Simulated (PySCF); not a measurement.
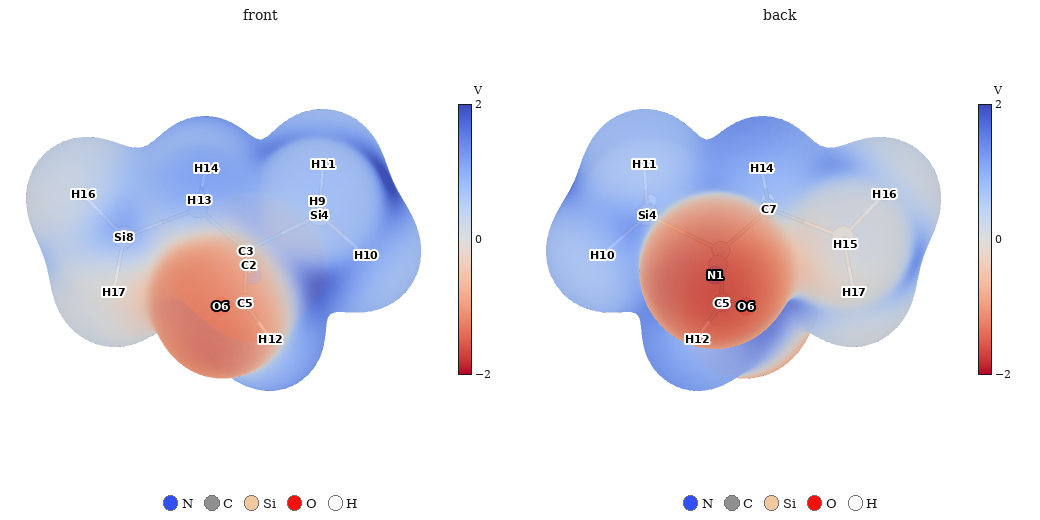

*C4H9NOSi2. The molecular electrostatic potential painted on the density surface at 0.002 e/bohr³, seen from the front and from behind; the colour scale runs from red (negative) to blue (positive).*

Geometry: GFN2-xTB.

Method: PBE0/def2-SVPD, SCF density, gas phase (PySCF).

| atom | x (Å) | y (Å) | z (Å) |
| --- | --- | --- | --- |
| N | -0.0021 | -2.5676 | 1.0961 |
| C | -0.1846 | -1.5474 | 0.6086 |
| C | -0.4321 | -0.2693 | 0.0231 |
| Si | -2.1109 | 0.3618 | 0.8020 |
| C | -0.7346 | -0.3863 | -1.4255 |
| O | -0.4624 | 0.4461 | -2.2498 |
| C | 0.6722 | 0.7461 | 0.3219 |
| Si | 2.3883 | 0.1976 | -0.3183 |
| H | -2.3688 | 1.6667 | 0.2036 |
| H | -3.1624 | -0.6065 | 0.5068 |
| H | -1.8528 | 0.4441 | 2.2367 |
| H | -1.2920 | -1.3046 | -1.6957 |
| H | 0.3961 | 1.6884 | -0.1539 |
| H | 0.7221 | 0.9281 | 1.3973 |
| H | 2.7768 | -1.0114 | 0.4079 |
| H | 3.3100 | 1.2942 | -0.0194 |
| H | 2.3303 | -0.0681 | -1.7514 |

Question: Where is the surface potential most negative and most positive?

Answer: The most negative region (about −1.7 V) lies over N1, the most positive (about +1.9 V) over Si4. N1 is a likely acceptor of a hydrogen bond.

Question: What dipole moment does the calculation give?

Answer: Its dipole moment is 2.96 D.

The TDDFT PBE0/def2-SVPD run behind this (17 atoms in its input) needed 1.9 min of wall time on one thread of Arm Neoverse V1, with a peak memory of 1 GiB. The host was shared, so the time is rough.
